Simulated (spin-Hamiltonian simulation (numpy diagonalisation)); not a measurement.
# Angular dependence of the EPR lines of VO²⁺

Each point is a computed resonance of the vanadyl ion VO²⁺ at 9.4 GHz for one direction of the field in the zx plane. Spin S = 1/2; g⊥ = 1.9760 and g∥ = 1.9330; A⊥(⁵¹V) = −179 MHz and A∥(⁵¹V) = −487 MHz.

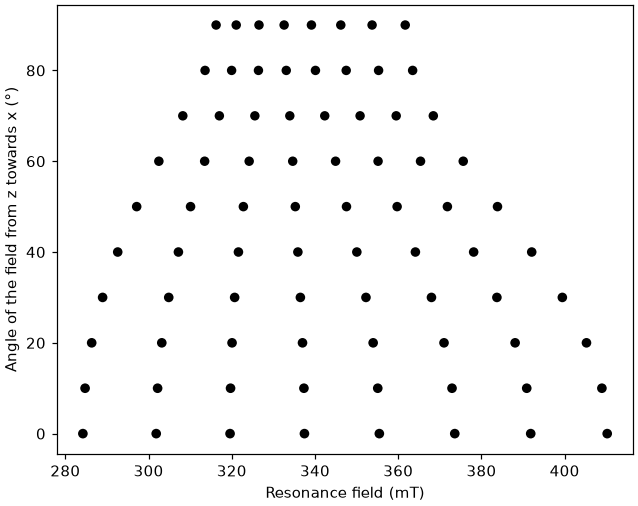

The ⁵¹V nucleus, with spin 7/2, splits the resonance into eight. With the field along z the lines run from 284.2 to 410.2 mT, so |A| = g μ_B ΔB/h = 487 MHz for a mean step of 18.00 mT. With the field along x the lines run from 316.2 to 361.7 mT, so |A| = g μ_B ΔB/h = 180 MHz for a mean step of 6.49 mT.
